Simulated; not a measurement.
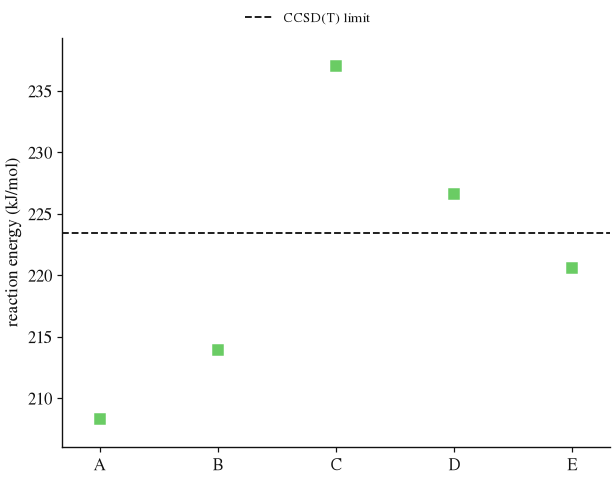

Electronic reaction energy of CH₂BFO₂ (FB1OCO1) + C₂H₇In (C[CH2][InH2]) → CH₃BO₂ (B1OCO1) + C₂H₆FIn (C[CH](F)[InH2]) (SMILES in brackets) at several levels (functionals in def2-TZVPP unless a basis is named), isolated molecules at PBE0-D4 triple-zeta geometries, minima by their frequencies, no zero-point or thermal terms. The line is frozen-core CCSD(T) at the basis limit (MP2 extrapolated from triple and quadruple zeta, plus CCSD(T) less MP2 in a smaller set). RPA holds a correlation term that converges slowly with the basis, so part of the distance to the limit is basis error. No dispersion term is added to revPBE. The distance of SCS-MP2/def2-SVP to the limit includes basis error. Core potentials past Kr.

### The letters stand for B97M-V, PBE0-D4, RPA, SCS-MP2/def2-SVP and revPBE. Which is which?

A: revPBE (208.3 kJ/mol); B: RPA (213.9 kJ/mol); C: SCS-MP2/def2-SVP (237.0 kJ/mol); D: B97M-V (226.6 kJ/mol); E: PBE0-D4 (220.6 kJ/mol).

Known limits of this run: outer-core shells are correlated without core-valence functions, which makes the correlated values less sure; spin-orbit coupling is left out, and with In it can shift these values.
